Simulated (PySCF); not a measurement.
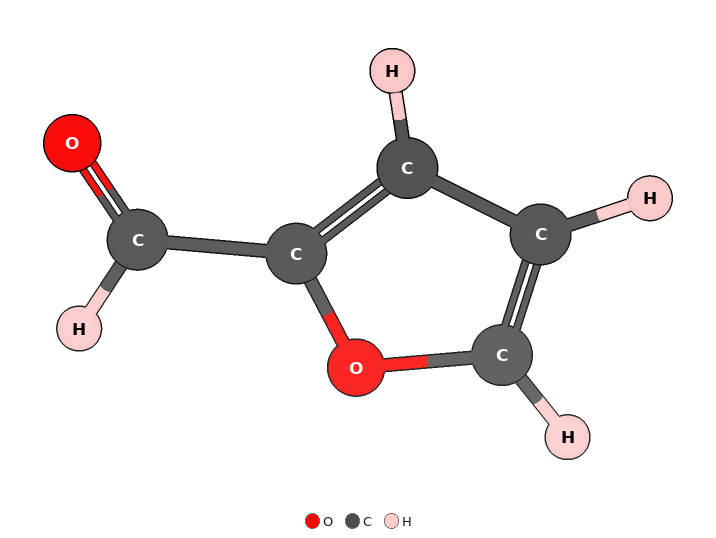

A ball-and-stick model of a molecule.

The geometry was computed by an optimisation with GFN2-xTB. No frequency run is at hand to confirm it as a minimum.

What does the picture show?

It has 11 atoms: 5 carbon, 4 hydrogen and 2 oxygen (C₅H₄O₂). SMILES: `O=Cc1ccco1`. Independent rings (smallest set): 1 of 5 members, 1 of them aromatic. Among its groups: aldehyde. This geometry has Cs symmetry. All atoms lie on one plane. Coordination: 5 C trigonal planar; 1 O bent.

More results for the same structure follow; atom numbers are the same in all pictures, views and colours differ.

## Electronic properties

No frequency run is at hand to confirm it as a minimum. Level of theory: PBE0/def2-SVPD, gas phase (PySCF 2.14.0). Excitations: vertical, linear response.

Predict the main results.

- dipole moment: 3.82 D
- HOMO energy (Kohn–Sham orbital): −7.33 eV
- LUMO energy (Kohn–Sham orbital): −1.95 eV
- HOMO–LUMO gap: 5.38 eV
- mean static polarisability: 65.5 bohr³
- lowest vertical singlet excitation: 3.76 eV
- its oscillator strength: 0.000
- brightest of the 6 lowest singlets: 4.98 eV
- its oscillator strength: 0.38

## Bond orders

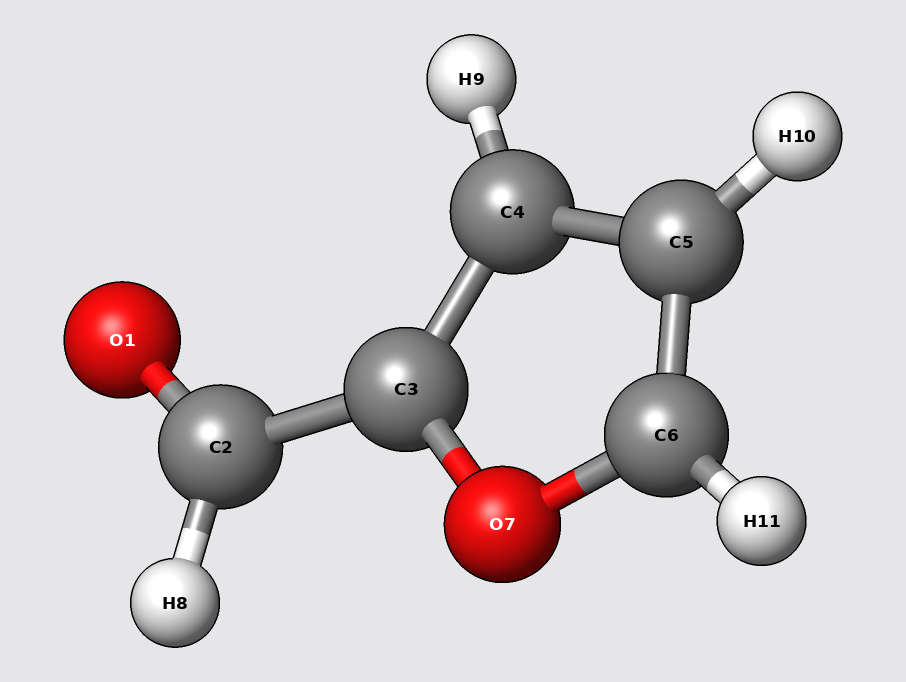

Every bond is drawn as one stick. No frequency run is at hand to confirm it as a minimum. Method: PBE0/pcSseg-1 (PySCF 2.14.0).

Which bond has the highest Mayer bond order?

O1–C2, 1.99, at a length of 1.206 Å.

List the Mayer bond orders of O1–C2, C2–C3, C2–H8, C3–C4, C3–O7, C4–C5, C4–H9, C5–C6, C5–H10, C6–O7, C6–H11.

| bond | Mayer order | length (Å) |
| --- | --- | --- |
| O1–C2 | 1.99 | 1.206 |
| C2–C3 | 1.05 | 1.447 |
| C2–H8 | 0.93 | 1.107 |
| C3–C4 | 1.45 | 1.380 |
| C3–O7 | 1.01 | 1.356 |
| C4–C5 | 1.32 | 1.405 |
| C4–H9 | 1.01 | 1.070 |
| C5–C6 | 1.54 | 1.368 |
| C5–H10 | 0.99 | 1.070 |
| C6–O7 | 1.14 | 1.331 |
| C6–H11 | 0.99 | 1.073 |

## Ring current

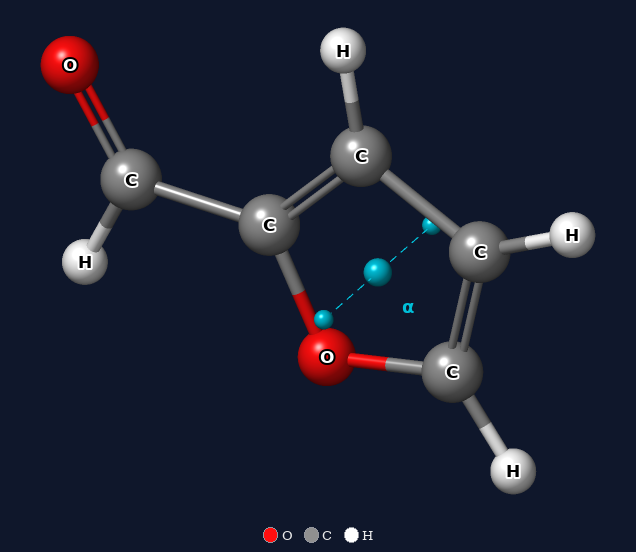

The small points mark where nucleus-independent chemical shifts (NICS) were computed: at the centre of each lettered ring and 1 Å above and below it. No frequency run is at hand to confirm it as a minimum. Properties computed with GIAO PBE0/pcSseg-1 NMR shielding, non-relativistic, gas phase (PySCF 2.14.0).

Give NICS(0), NICS(1) and the out-of-plane component NICS(1)zz for each ring (means of the two sides).

```csv
ring,members,NICS(0),NICS(1),NICS(1)zz
α,C4O,−11.7,−10.7,−26.9
```

Values in ppm.

What do the values say about the ring currents?

Ring α: diatropic, as in an aromatic ring. NICS is one index among several.

## Quadrupole coupling

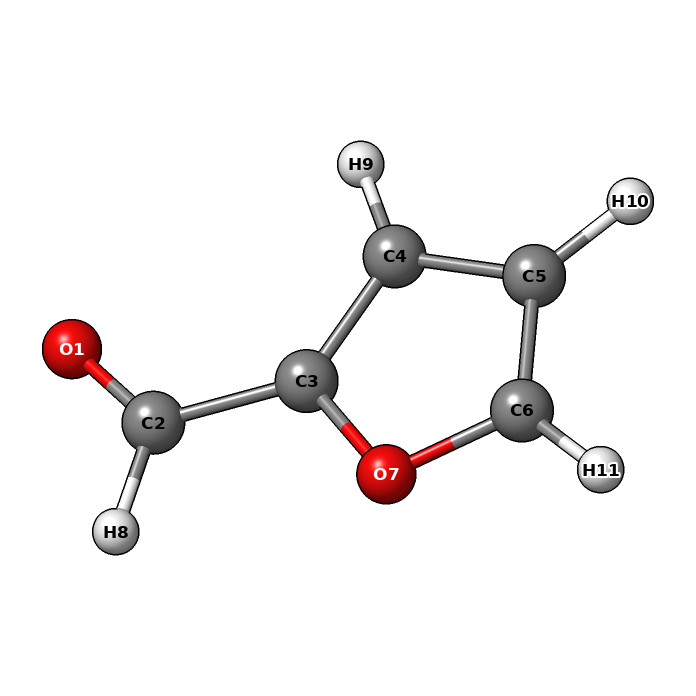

No frequency run is at hand to confirm it as a minimum. Electric field gradients from the ground-state density, PBE0/pcSseg-1 (PySCF 2.14.0), non-relativistic apart from any core potentials.

Give the largest field-gradient component, the quadrupole coupling constant and the asymmetry for 17O at O1 (Q = −25.6 mb), 17O at O7 (Q = −25.6 mb), 2H at H8 (Q = 2.86 mb), 2H at H9 (Q = 2.86 mb).

```tsv
atom	V_zz (a.u.)	e²qQ/h (MHz)	η
O1	−1.988	11.96	0.43
O7	1.401	−8.43	0.05
H8	0.270	0.181	0.03
H9	0.345	0.232	0.04
```

Wall times with 11 atoms in the input: PBE0/pcSseg-1 NMR shielding, 21 s; TDDFT PBE0/def2-SVPD, 28 s. They ran on one thread of Intel Xeon Platinum 8259CL. This isn't a like-for-like benchmark. The hosts were shared, so the times are rough.
